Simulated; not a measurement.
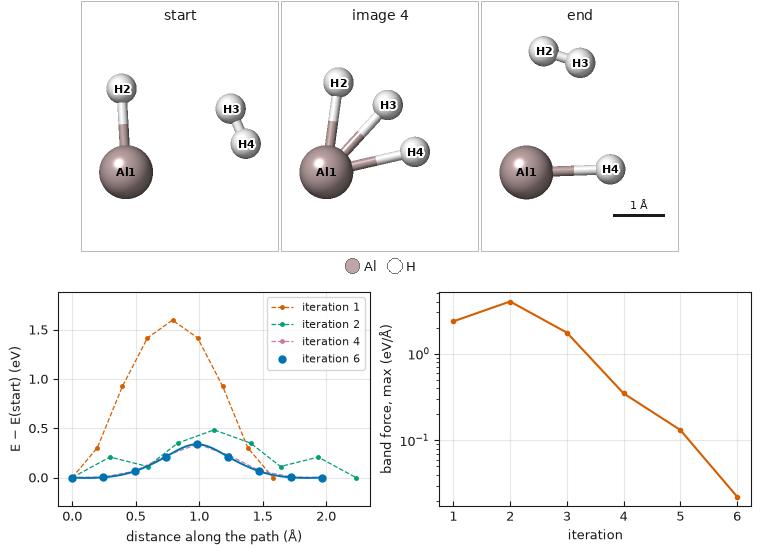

NEB run on AlH3, made up of AlH and H2. Images are numbered from 0 (start) to 8 (end). The plot follows the band through its iterations. The picture is a ball-and-stick view, seen at a tilt.

Method: RKS PBE0-D4/def2-SVP. Settings: 7 movable images; climbing image.

Question: Judge this run.

Answer: The run is converged, with reservations. The band converged in 6 iterations. The largest component of the band force went from 2.4 to 0.022 eV/Å. The climbing image converged on the top of the path. Its curvatures weren't checked. The largest force component is 0.35 eV/Å at the start and 0.43 eV/Å at the end; unless such forces sit on atoms held in place, that end is no minimum, and the barrier measured from it can be far off. The first iteration put the highest image at 1.60 eV. The two ends have the same energy, and the highest point, image 4, lies 0.34 eV above the start.

Limits of the set-up: the start holds two separate molecules, 2.2 Å apart at their closest, whose relative position is a soft coordinate.

Cost: 13 s on 2 threads of Arm Neoverse V2, on a shared host.
